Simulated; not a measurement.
## 1T-TaSeTe monolayer in a perpendicular field

Wanted: the out-of-plane response of the 1T-TaSeTe monolayer. A positive field points along +c.

Method: plane-wave DFT, PBE-D3(BJ), built-in PAW.

### 1. Starting point

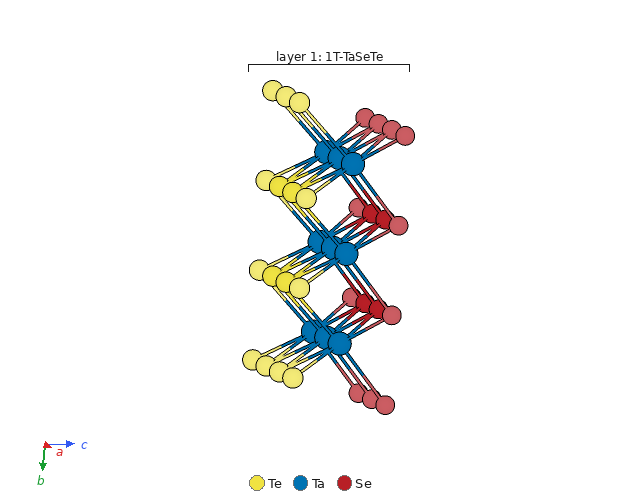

The starting structure, seen from the side, with the c axis across the page (tellurium yellow, tantalum blue, selenium red). 2×2×1 cells are drawn. Some periodic images of atoms are drawn too.

The cell holds 3 atoms: 1 Te, 1 Ta and 1 Se. Its edges and angles: a = 3.828 Å, b = 3.828 Å, c = 38.161 Å, α = 90.0°, β = 90.0°, γ = 120.0°. Vacuum lies along c.

Coordinates:

```cif
data_structure
_symmetry_space_group_name_H-M 'P 1'
_symmetry_Int_Tables_number 1
_cell_length_a 3.8276
_cell_length_b 3.8276
_cell_length_c 38.1606
_cell_angle_alpha 90.000
_cell_angle_beta 90.000
_cell_angle_gamma 120.000
_cell_volume 484.18
loop_
_atom_site_label
_atom_site_type_symbol
_atom_site_fract_x
_atom_site_fract_y
_atom_site_fract_z
_atom_site_occupancy
Te1 Te 0.66667 0.33333 0.45335 1
Ta2 Ta 0.00000 0.00000 0.50376 1
Se3 Se 0.33333 0.66667 0.54665 1
```

### 2. Relaxation

The starting cell is a guess, so the in-plane lattice and the atoms are relaxed first, with the slab cut off from its images along the normal.

input.yaml reads:

```yaml
crystal:
  lattice:
    - [3.827645, 0.0, 0.0]
    - [-1.9138225, 3.3148378067, 0.0]
    - [0.0, 0.0, 38.1605983637]
  atoms:
    - { symbol: Te, position: [0.6666666667, 0.3333333333, 0.453347189] }
    - { symbol: Ta, position: [0.0, 0.0, 0.5037622936], spin: 1.0 }
    - { symbol: Se, position: [0.3333333333, 0.6666666667, 0.546652811] }
  periodic: [true, true, false]
magnetization:
  spin_polarized: true
kpoints:
  mp_grid: { grid: [12, 12, 1] }
hamiltonian:
  xc: pbe
  dispersion: d3bj
scf:
  occupations: { method: fermi_dirac, width: 0.05 }
  convergence: { dr2_threshold: 1.0e-09 }
relax:
  f_tol: 0.004
  max_steps: 90
  cell: {}
output:
  write_potential: true
  write_density: true
  volumetric_format: npy
```

The run is started by

```
> dft run input.yaml --threads 2 --pin off --max-ram 3072MiB --backend cpu --events-out ev --progress --plain --runs-dir out
```

Numbers of over 12 decimals in the logs are rounded to 6 here.

Output:

```text
Warning: relax.cell: scf.convergence.dr2_threshold = 1e-9 eV is looser than the 1.6314116076e-10 eV advised for a relaxation that steers and ends on the stress (1e-10 eV for each atom of the cell: 3, times the square of relax.cell.stress_2d_tol = 0.05 N/m over 13.6 Å (the atoms' height at the walk's start and 5 Å past either face), 3.687e-2 GPa, over a crystal's default 0.05). What an SCF threshold leaves in a stress goes as its square root, and in the free energy as the threshold itself, and one threshold admits the most on a small cell: [figures from the program's tests cut] Set scf.convergence.dr2_threshold to 1.6314116076e-10 eV or tighter. [rest of the remark cut]
Engine: dft, x86_64-unknown-linux-gnu
Pseudopotentials: kind: paw
Pseudopotential: Te, paw, valence charge 16, recommended cutoff 420 eV (normal), Te.paw
Pseudopotential: Ta, paw, valence charge 13, recommended cutoff 420 eV (normal), Ta.paw
Pseudopotential: Se, paw, valence charge 16, recommended cutoff 420 eV (normal), Se.paw
Functional definition: PBE
  parameter kappa = 0.804
  parameter beta = 0.066725
  exchange = pbe_x(kappa = kappa, mu = beta*pi^2/3)
  correlation = pbe_c(beta = beta)
Crystal: 3 atoms, lattice volume = 484.183 Å³
Basis set: ecut = 420 eV, 9451 PW (Γ), exchange–correlation on 54×54×512 points (8 copies of the dense FFT grid, shifted against one another)
Bands: 28, of which v1, the nominal top of the filled ones, is band 23 counted from 1 (22 counted from 0)
Symmetry: 6 space group operations
Space group: P3m1 (ITA 156), of the structure as read, at distance tolerance 7.9e-5 Å
Magnetic group: BNS 156.49 (UNI 1279), of the structure as read, at distance tolerance 7.9e-5 Å
k-points: 19 of 144 (time reversal used)
Non-local potential: Te, projectors of the file, l = 0: 2, l = 1: 2, l = 2: 2, l = 3: 2
Non-local potential: Ta, projectors of the file, l = 0: 3, l = 1: 2, l = 2: 2, l = 3: 1
Non-local potential: Se, projectors of the file, l = 0: 2, l = 1: 2, l = 2: 3, l = 3: 1
PAW form: soft (Blöchl's): semilocal exchange-correlation on the pseudo side does not see the compensation charge
PAW one-centre angular grid: Te, 590 points (default); XC on 64 Gauss nodes
PAW one-centre angular grid: Ta, 590 points (default); XC on 64 Gauss nodes
PAW one-centre angular grid: Se, 590 points (default); XC on 64 Gauss nodes
Initial density: superposition of atomic densities (neutral atoms: chi_scale 0, normalization atom)
Starting moments: Σ|m| = 1 μB on 1 of 3 sites
Initial wavefunctions: pseudopotential atomic-orbital guess
Functional: x = pbe(κ = 0.804, μ = 0.219515), c = pbe(β = 0.066725)
SCF iter   1: F=—  HF=-22383.635191 eV  |F-HF|=—  |Δ(HF+E_count)|=         —  Δρ=7.75e-3 (↑7.75e-3 ↓6.26e-3)  dr2=1.43e0  dr2_m=2.39e-2  M=0.591 μB ∫|m|=0.790 μB  β_m=0.30  ethr=3.10e-3  ⟨swp⟩=15.3  Hψ=6933  notcnv=0
Mixer restart at iter 1: flushing history
preconditioner: auto → LDOS  [metal: Δε(μ)=0.036 eV  Ē_g=7.602 eV  σ=0.050 eV  W_gap=0.18  n_scr=22 (ndim 8)  ℏωp=7.0 eV  f_vac=0.796  D(μ)=2.11/eV (n_scr^D=10)]
spin=Collinear: LDOS preconditioning applied to the charge; magnetization (m = ρ↑ − ρ↓) channel mixes plain (no charge-response kernel on spin).
SCF iter   2: F=—  HF=-22383.430418 eV  |F-HF|=—  |Δ(HF+E_count)|=   2.05e-1  Δρ=5.42e-3 (↑5.42e-3 ↓4.35e-3)  dr2=6.10e-1  dr2_m=1.34e-2  M=0.553 μB ∫|m|=0.757 μB  β_m=0.55  ethr=3.10e-3  ⟨swp⟩=2.2  Hψ=1738  notcnv=0  defer=10
SCF iter   3: F=—  HF=-22383.335992 eV  |F-HF|=—  |Δ(HF+E_count)|=   9.44e-2  Δρ=1.49e-3 (↑1.49e-3 ↓1.20e-3)  dr2=2.03e-2  dr2_m=2.31e-3  M=0.441 μB ∫|m|=0.645 μB  β_m=0.58  ethr=1.35e-3  ⟨swp⟩=4.1  Hψ=2091  notcnv=0  defer=11
SCF iter   4: F=—  HF=-22383.356517 eV  |F-HF|=—  |Δ(HF+E_count)|=         —  Δρ=1.45e-3 (↑1.45e-3 ↓1.26e-3)  dr2=1.63e-3  dr2_m=7.53e-3  M=0.273 μB ∫|m|=0.433 μB  β_m=0.58  ethr=4.51e-5  ⟨swp⟩=3.5  Hψ=2493  notcnv=0  defer=9
SCF iter   5: F=—  HF=-22383.359434 eV  |F-HF|=—  |Δ(HF+E_count)|=   2.92e-3  Δρ=9.31e-4 (↑9.31e-4 ↓8.97e-4)  dr2=2.79e-4  dr2_m=3.61e-3  M=0.225 μB ∫|m|=0.357 μB  β_m=0.66  ethr=3.62e-6  ⟨swp⟩=3.1  Hψ=1978  notcnv=0  defer=9
SCF iter   6: F=—  HF=-22383.362956 eV  |F-HF|=—  |Δ(HF+E_count)|=   3.52e-3  Δρ=4.33e-4 (↑4.33e-4 ↓3.81e-4)  dr2=9.28e-5  dr2_m=7.31e-4  M=0.132 μB ∫|m|=0.207 μB  β_m=0.89  ethr=6.20e-7  ⟨swp⟩=4.1  Hψ=2638  notcnv=0  defer=9
SCF iter   7: F=—  HF=-22383.364227 eV  |F-HF|=—  |Δ(HF+E_count)|=   1.27e-3  Δρ=1.88e-4 (↑1.25e-4 ↓1.88e-4)  dr2=1.43e-4  dr2_m=1.04e-4  M=0.056 μB ∫|m|=0.085 μB  β_m=0.95  ethr=2.06e-7  ⟨swp⟩=4.2  Hψ=2663  notcnv=0  defer=7
SCF iter   8: F=—  HF=-22383.364480 eV  |F-HF|=—  |Δ(HF+E_count)|=   2.54e-4  Δρ=4.51e-5 (↑3.99e-5 ↓4.51e-5)  dr2=3.52e-6  dr2_m=7.24e-6  M=0.012 μB ∫|m|=0.017 μB  β_m=0.97  ethr=2.06e-7  ⟨swp⟩=3.4  Hψ=2355  notcnv=0  defer=7
SCF iter   9: F=—  HF=-22383.364495 eV  |F-HF|=—  |Δ(HF+E_count)|=   1.43e-5  Δρ=1.28e-5 (↑1.28e-5 ↓1.15e-5)  dr2=2.58e-6  dr2_m=2.70e-7  M=-0.002 μB ∫|m|=0.004 μB  β_m=0.82  ethr=7.81e-9  ⟨swp⟩=4.7  Hψ=2670  notcnv=0  defer=7
SCF iter  10: F=—  HF=-22383.364494 eV  |F-HF|=—  |Δ(HF+E_count)|=   3.30e-7  Δρ=5.59e-6 (↑5.59e-6 ↓5.56e-6)  dr2=7.12e-8  dr2_m=1.27e-7  M=-0.002 μB ∫|m|=0.003 μB  β_m=0.84  ethr=5.74e-9  ⟨swp⟩=2.9  Hψ=2162  notcnv=0  defer=7
SCF iter  11: F=—  HF=-22383.364495 eV  |F-HF|=—  |Δ(HF+E_count)|=   4.84e-7  Δρ=1.26e-6 (↑1.08e-6 ↓1.26e-6)  dr2=7.36e-9  dr2_m=5.38e-9  M=-0.000 μB ∫|m|=0.000 μB  β_m=0.81  ethr=1.58e-10  ⟨swp⟩=4.2  Hψ=2662  notcnv=0  defer=7
SCF iter  12: F=—  HF=-22383.364495 eV  |F-HF|=—  |Δ(HF+E_count)|=   1.53e-8  Δρ=3.86e-7 (↑3.86e-7 ↓3.18e-7)  dr2=6.68e-10  dr2_m=4.97e-10  M=0.000 μB ∫|m|=0.000 μB  β_m=0.84  ethr=1.63e-11  ⟨swp⟩=3.3  Hψ=2378  notcnv=0  defer=7
SCF iter  13: F=—  HF=-22383.364495 eV  |F-HF|=—  |Δ(HF+E_count)|=   4.43e-9  Δρ=1.86e-7 (↑1.82e-7 ↓1.86e-7)  dr2=5.72e-11  dr2_m=1.38e-10  M=0.000 μB ∫|m|=0.000 μB  β_m=0.82  ethr=1.48e-12  ⟨swp⟩=3.3  Hψ=2421  notcnv=0  defer=7
SCF iter  14: F=-22383.364495 eV  HF=-22383.364495 eV  |F-HF|=9.46e-11  |Δ(HF+E_count)|=   1.04e-9  Δρ=4.54e-8 (↑3.99e-8 ↓4.54e-8)  dr2=8.54e-12  dr2_m=6.96e-12  M=0.000 μB ∫|m|=0.000 μB  ethr=1.00e-12  ⟨swp⟩=7.9  Hψ=6882  notcnv=0
[...]
relax step   4: F+E_penalty+E_count = -22383.91945836 eV  Δ(F+E_penalty+E_count) = -3.592e-2 eV  max|allowed force component| = 6.367e-2 eV/Å  Δτ_max = 0.0620 Å  P = +0.680 N/m  Ω = 410.396 Å³  energy of the carried Pulay correction = +2.049e-3 eV  fix = [c, alpha, beta]  reactions: c +0.000 N/m  (11 SCF iters, accepted)
[...]
relax step   5: F+E_penalty+E_count = -22383.92257825 eV  Δ(F+E_penalty+E_count) = -3.120e-3 eV  max|allowed force component| = 1.103e-2 eV/Å  Δτ_max = 0.0118 Å  P = -0.062 N/m  Ω = 416.859 Å³  energy of the carried Pulay correction = +1.856e-3 eV  fix = [c, alpha, beta]  reactions: c -0.000 N/m  (10 SCF iters, accepted)
[...]
relax step   6: F+E_penalty+E_count = -22383.92260746 eV  Δ(F+E_penalty+E_count) = -2.921e-5 eV  max|allowed force component| = 6.162e-4 eV/Å  Δτ_max = 0.0002 Å  P = -0.004 N/m  Ω = 416.532 Å³  energy of the carried Pulay correction = +1.866e-3 eV  fix = [c, alpha, beta]  reactions: c -0.000 N/m  (7 SCF iters, accepted)
Basis set: ecut = 420 eV, 8041 PW (Γ), exchange–correlation on 48×48×512 points (8 copies of the dense FFT grid, shifted against one another)
Initial wavefunctions: pseudopotential atomic-orbital guess (no wavefunctions were taken with the density)
iter 1 solved again at ethr=3.25e-7 eV; its pass at ethr=3.10e-3 eV (dr2=1.46e-4 eV) is discarded
SCF iter   1: F=—  HF=-22383.921190 eV  |F-HF|=—  |Δ(HF+E_count)|=         —  Δρ=2.41e-5 (↑2.41e-5 ↓2.41e-5)  dr2=1.20e-6  dr2_m=7.36e-11  M=0.000 μB ∫|m|=0.000 μB  β_m=0.65  ethr=3.25e-7  ⟨swp⟩=7.2  Hψ=11918  notcnv=0
preconditioner: auto → LDOS  [metal: Δε(μ)=0.046 eV  Ē_g=8.141 eV  σ=0.050 eV  W_gap=0.23  n_scr=18 (ndim 8)  ℏωp=7.5 eV  f_vac=0.801  D(μ)=1.98/eV (n_scr^D=10)]
spin=Collinear: LDOS preconditioning applied to the charge; magnetization (m = ρ↑ − ρ↓) channel mixes plain (no charge-response kernel on spin).
SCF iter   2: F=—  HF=-22383.921272 eV  |F-HF|=—  |Δ(HF+E_count)|=   8.18e-5  Δρ=8.44e-6 (↑8.44e-6 ↓8.44e-6)  dr2=2.24e-7  dr2_m=3.94e-11  M=0.000 μB ∫|m|=0.000 μB  β_m=0.52  ethr=2.66e-9  ⟨swp⟩=3.7  Hψ=2421  notcnv=0
SCF iter   3: F=—  HF=-22383.921272 eV  |F-HF|=—  |Δ(HF+E_count)|=   3.18e-7  Δρ=3.25e-6 (↑3.25e-6 ↓3.23e-6)  dr2=2.30e-8  dr2_m=2.27e-11  M=0.000 μB ∫|m|=0.000 μB  β_m=0.59  ethr=4.99e-10  ⟨swp⟩=2.8  Hψ=2226  notcnv=0
SCF iter   4: F=—  HF=-22383.921272 eV  |F-HF|=—  |Δ(HF+E_count)|=   8.17e-8  Δρ=5.14e-7 (↑5.14e-7 ↓5.07e-7)  dr2=1.77e-9  dr2_m=9.00e-12  M=0.000 μB ∫|m|=0.000 μB  β_m=0.67  ethr=5.10e-11  ⟨swp⟩=3.2  Hψ=2262  notcnv=0
SCF iter   5: F=-22383.921272 eV  HF=-22383.921272 eV  |F-HF|=9.50e-10  |Δ(HF+E_count)|=   3.67e-9  Δρ=1.02e-7 (↑9.06e-8 ↓1.02e-7)  dr2=4.99e-10  dr2_m=2.62e-12  M=0.000 μB ∫|m|=0.000 μB  ethr=2.22e-12  ⟨swp⟩=13.3  Hψ=8781  notcnv=0
the starting moments were not kept: the SCF closed with an absolute magnetisation of 1.1e-5 μB, where they sum to 1 μB in size (1 site). That is at most 0.1 of that sum. Measured as dr2_m measures the in/out step, that magnetisation stands 1.5e-11 eV from none, at or under the dr2_threshold of 1.0e-9 eV: it is no larger than a step whose dr2_m would equal this threshold.
SCF 7 converged in 5 iterations: F = -22383.921272 eV  dr2 = 4.99e-10
relax step   7: F+E_penalty+E_count = -22383.92127242 eV  Δ(F+E_penalty+E_count) = +1.335e-3 eV  max|allowed force component| = 2.823e-4 eV/Å  Δτ_max = 0.0000 Å  P = -0.014 N/m  Ω = 416.532 Å³  fix = [c, alpha, beta]  reactions: c -0.000 N/m  stress off target by 1.41e-2 N/m on what of the cell is left free  SCF on the basis re-selected at this cell (its energy is not comparable with the rows above)  (5 SCF iters)
basis re-selected at this cell: Δ(F+E_penalty+E_count) = +1.335e-3 eV, ΔP = -0.010 N/m vs the last step (what re-selecting the basis moved, of the pressure what is left beyond the Pulay correction that the steps carried, after the strain that the cell walked since its last selection, with what the two solves' SCF thresholds leave and, on support functions, any second-order correction that the steps lacked; it is no measure of the basis error at this ecutwfc). The dense FFT grid was sized anew with the basis: this SCF ran on 24×24×256 points, the steps before it on 27×27×256, so part of this shift can come from that change (see relax.cell in the input reference). [rest of the remark cut]
WARN: The input density's exchange-correlation potential varies sharply where the density is thin. Do not read a vacuum level from v_tot or v_xc, or from such a field of the output density. On a cell that repeats whose density bears no net charge and no dipole along the vacuum's axis use v_es (v_loc + v_h of the components); under efield.dipole_correction with no amplitude use v_es + v_field, which holds any external [...]
SCF converged after 5 iterations
Magnetization: 0.0000 μB (22.5000 up, 22.5000 down)
Absolute magnetization: 0.0000 μB (∫|ρ↑−ρ↓|, with the PAW one-centre terms)
Spin contamination: 0.0000 ħ² per cell (⟨S²⟩ above its minimum at these occupations)
Per-site moments (μB) at R_I (Å): [(-6.544533946970336e-7, 1.152489), (5.265781882661227e-6, 1.072439), (-1.1802627456517882e-8, 1.072439)]
Free energy (F): -22383.921272 eV
Harris-Foulkes:  -22383.921272 eV  (|F-HF|=9.50e-10)
Internal energy: -22383.904829 eV  (E = F + TS)
E sigma→0 (E₀):  -22383.913051 eV
Entropy (-TS):   -0.016444 eV (-5.481 meV/atom)
Fermi energy:    -4.417000 eV
--- Per-component energies (eV) ---
  E_band       = -1485.873352
  E_kinetic    = 665.611313
  E_local      = -134206.955787  (includes V_loc(G=0)·N_el)
  E_nonlocal   = -891.549837
  E_hartree    = 66814.152457
  E_xc         = -447.313536
  E_vxc        = -406.828922  (∫ρ·V_xc dr)
  E_paw        = -14970.507032  (= ΣΔE_a)
  E_vpaw       = -274.452030  (= ΣTr[D̂ρ^β])
  E_aug_tail   = -0.000608  (compensation charges beyond the density's cutoff)
  E_ewald      = 60653.680256
  E_disp       = -1.022055  (pairwise vdW)
  E_smearing   = -0.016444  (= −TS)
  E_closure    = -0.000000  (closes the sum)
  Σ components = -22383.921272   (vs F -22383.921272, Δ=0.00e0)
--- Forces (eV/Å), atoms counted from 1 ---
  atom   1  Te    -0.00000000    -0.00000000     0.00004677
  atom   2  Ta     0.00000000     0.00000000     0.00023739
  atom   3  Se     0.00000000     0.00000000    -0.00028137
  max |Σ_I F_I| component: 2.79e-6 eV/Å
--- 2D stress c σ (N/m, compression-positive) ---
       -0.014140       0.000000       0.000000
        0.000000      -0.014140       0.000000
        0.000000       0.000000      -0.000000
  P = ½ c Tr σ = -0.0141 N/m
--- Band table (eV; the first three rows and the last of 38) ---
  k-point 0 ↑: bands = [... 19 lower, -7.0256, -4.3891, -4.2222, -4.2222, -3.7675, -3.7675, -1.0002, -0.3992, ... 1 higher]
  k-point 1 ↑: bands = [... 19 lower, -6.6426, -5.0699, -4.6567, -4.3709, -3.5082, -3.3511, -0.9733, -0.7897, ... 1 higher]
  k-point 2 ↑: bands = [... 19 lower, -6.6189, -6.1908, -5.1405, -4.5533, -3.3218, -2.9305, -1.5414, -0.6116, ... 1 higher]
  k-point 18 ↓: bands = [... 19 lower, -7.8390, -7.6519, -7.4198, -3.3158, -3.0677, -3.0558, -0.9074, -0.4039, ... 1 higher]
  the weakly bound empty levels are not read free of the cell's end (no_gap_told)
--- Relaxed structure (6 steps of the walk, 6 accepted, 1 SCFs on fresh bases) ---
  F+E_penalty+E_count = -22383.92127242 eV   max|allowed force component| = 2.823e-4 eV/Å   (the final SCF, on the basis selected at the relaxed cell)
  cell:  # Å, volume = 416.5319 Å³
    - [3.550187, 0, 0]
    - [-1.775094, 3.074552, 0]
    - [0, 0, 38.1605983637]
  atoms:
    - { symbol: Te, position: [0.666667, 0.333333, 0.454115] }
    - { symbol: Ta, position: [-1.125170679061422e-19, 0, 0.503868] }
    - { symbol: Se, position: [0.333333, 0.666667, 0.545779] }
```

It took 2.4 min on 2 threads of Intel Xeon Platinum 8488C (Sapphire Rapids), shared host; peak memory 1 GiB.

The steps of the relaxation:

```
step  energy less that of the first step (eV)  largest force component (eV/Å)  volume (Å³)
   1                                   0.0000                          1.5824       484.18
   2                                  -0.3104                          0.7661       469.91
   3                                  -0.5190                          0.2119       438.01
   4                                  -0.5550                          0.0637       410.40
   5                                  -0.5581                          0.0110       416.86
   6                                  -0.5581                          0.0006       416.53
  7*                                  -0.5568                          0.0003       416.53
```

Relaxation steps marked * repeat the geometry before them on a plane-wave basis chosen anew for their cell, so energy and pressure can jump there.

Forces are held to the 6 operations that the run works with; a distortion that breaks them can't arise in this run.

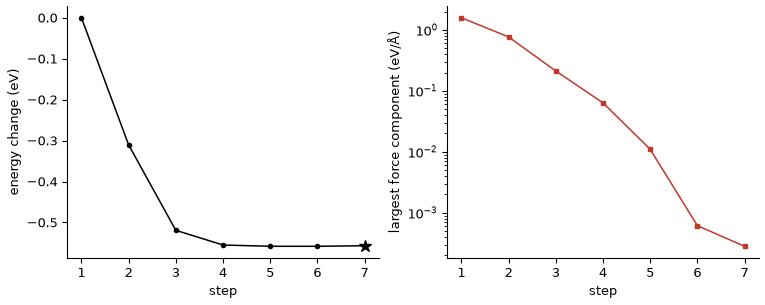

Energy and largest force along the relaxation. Stars mark steps on a basis chosen anew.

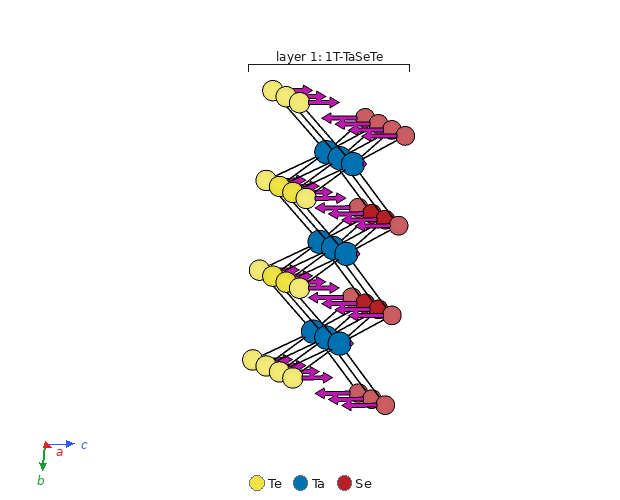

Displacements in the relaxation, exaggerated, measured against the changing cell; the longest in the cell stands for 0.03 Å. 2×2×1 cells are drawn. Some periodic images of atoms are drawn too.

```
cell as run  before  after  change
      a (Å)   3.828  3.550  -7.2 %
      b (Å)   3.828  3.550  -7.2 %
```

The atoms that moved most (Å, along periodic axes as changes of fractional coordinates times the final cell, across vacuum about the mean position):

```
atom     dx     dy      dz  length
 Se3  0.000  0.000  -0.033   0.033
 Te1  0.000  0.000   0.029   0.029
```

Final coordinates:

```xyz
3
Lattice="3.5502 0.0000 0.0000 -1.7751 3.0746 0.0000 0.0000 0.0000 38.1606" Properties=species:S:1:pos:R:3
Te    1.7751    1.0249   17.3293
Ta    0.0000    0.0000   19.2279
Se    0.0000    2.0497   20.8273
```

Numbers from this step:

| Item | Value |
| --- | --- |
| energy at zero smearing | -22383.9131 eV |

The lattice constant a goes from 3.828 to 3.550 Å.

(Continued in part 2 of 2.)

[Logs are printed without paths, hosts, clocks, repeated set-up lines and the standing remarks that a program may print on its own settings, such as how far it seeks lower states.]

[Hosts, paths, dates, database ids (printed as entryN), source tags and the programs' standing remarks are cut or masked in the printed files.]

[Maps of the electrostatic potential energy from the program leave out the sawtooth potential of an applied field or a dipole correction, so their vacuum need not be flat; planar profiles and work functions include it.]
